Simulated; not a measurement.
**F₂H₃NSi: density, localisation and related maps**

Input

```
crystal:
  periodic: [false, false, false]
  atoms:
    - { symbol: Si, position_ang: [0.0, 0.0, 0.0] }
    - { symbol: H, position_ang: [0.0, 0.0, 1.46] }
    - { symbol: "N", position_ang: [1.7163, 0.0, -0.6061] }
    - { symbol: H, position_ang: [2.2145, -0.918, -0.7868] }
    - { symbol: H, position_ang: [2.2175, 0.918, -0.7783] }
    - { symbol: F, position_ang: [-0.7489, 1.2974, -0.5295] }
    - { symbol: F, position_ang: [-0.7489, -1.2974, -0.5295] }
basis:
  gaussian: { orbitals: def2-SVP }
hamiltonian:
  xc: pbe0
  dispersion: d4
relax:
  f_tol: 0.02
  max_steps: 40
output:
  orbitals: {}
```

Run with:

```sh
dft run input.yaml --threads 1 --pin off --max-ram 2048MiB --backend cpu --events-out ev --progress --plain --runs-dir out
```

The fields are those of the run's last geometry, not of the input's.

These are results of RKS PBE0-D4/def2-SVP, not measurements.

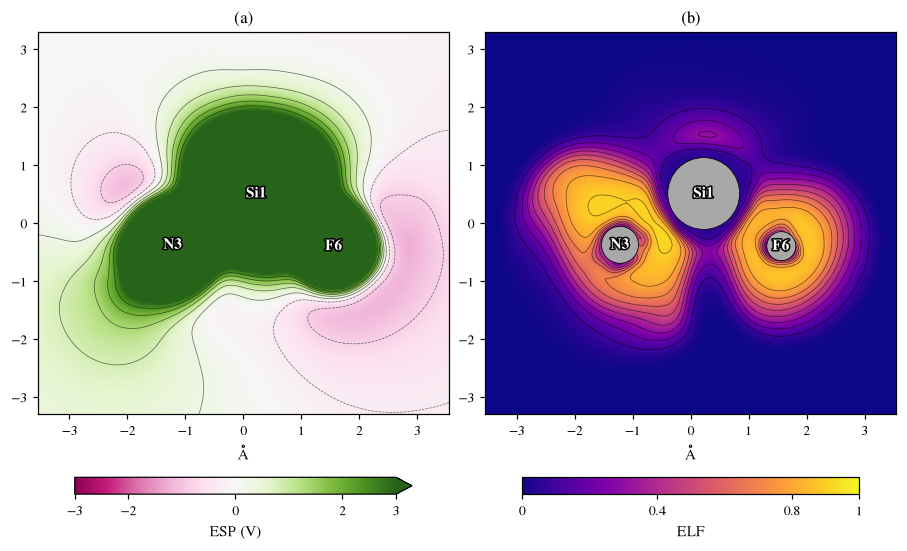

Figure 1. (a) electrostatic potential; (b) ELF on the plane of atoms N3, Si1 and F6. Grey discs cover the atomic cores in the ELF map.

What does the map show?

Answer. The plane passes through Si, N and F nuclei. Si–F (1.62 Å): the ELF peaks at about 0.85 in the valence shell of F, 0.6 Å from its nucleus, and is about 0.45 at the midpoint. Si–N (1.69 Å): the ELF peaks at about 0.90 between the atoms (a shared but strongly polarised pair). The ELF also peaks beside F6 and N3, away from the bonds: lone-pair regions. In this plane, outside the dense part of the molecule, the potential is most negative (−1.3 V) near F6.

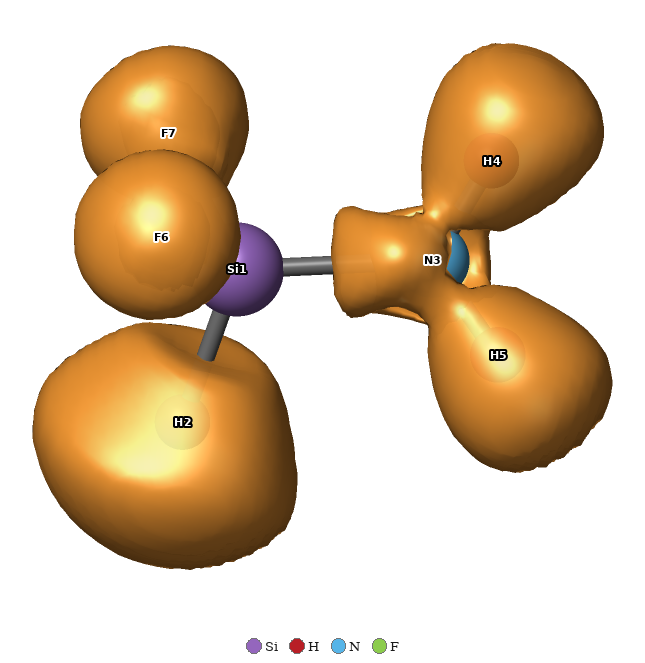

Figure 2. Isosurface of the electron localisation function at 0.8 (orange), seen across its widest extent. Core shells and regions of very low density are left out.

Describe the localisation domains.

Answer. The surface consists of one region around a hydrogen nucleus, two regions wrapped around F (its lone pairs, merged into a ring or cap) and one joined region spread over several atoms (H, N), in which their bonds and any lone pairs are merged. Profiles from the grid: Si–F (1.61 Å): the ELF peaks at about 0.85 in the valence shell of F, 0.6 Å from its nucleus, and is about 0.50 at the midpoint.

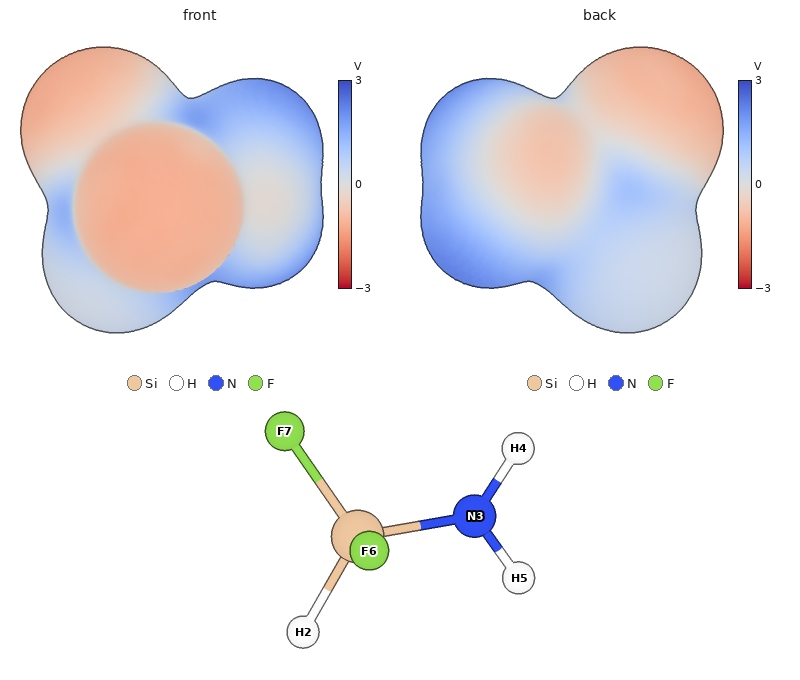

Figure 3. The molecular electrostatic potential painted on the density surface at 0.002 e/bohr³, seen from the front and from behind; red is negative and blue positive. The bare structure is drawn below in the same view.

Which sites attract a positive test charge, and which a negative one?

Answer. A positive charge is drawn to the negative regions and a negative charge to the positive ones. The most negative region (about −1.2 V, or −28 kcal/mol for a unit charge) lies over F6 and F7, the most positive (about +2.1 V, or +48 kcal/mol for a unit charge) over H5.

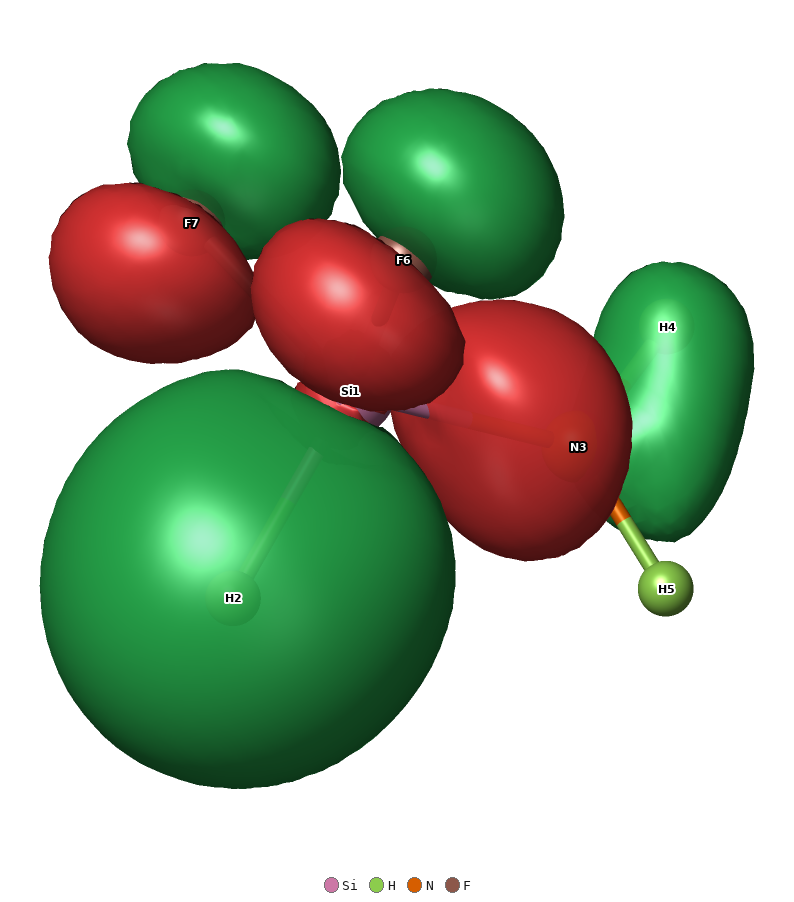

Figure 4. The HOMO−1 at ±0.1 Å⁻³ᐟ² (green and red are the two phases), seen at a tilt.

What is the character of this orbital?

Answer. It lies mainly on H2 (about 35 %), Si1 (about 25 %), F6 (about 15 %), F7 (about 10 %) and N3 (about 10 %). Its energy is −10.19 eV.

Timing: the PBE0-D4/def2-SVP relaxation behind this (7 atoms in its input) took 53 s on one thread of Arm Neoverse V2, with a peak memory of 0.14 GiB. The host was shared with other jobs. The program was a development build.
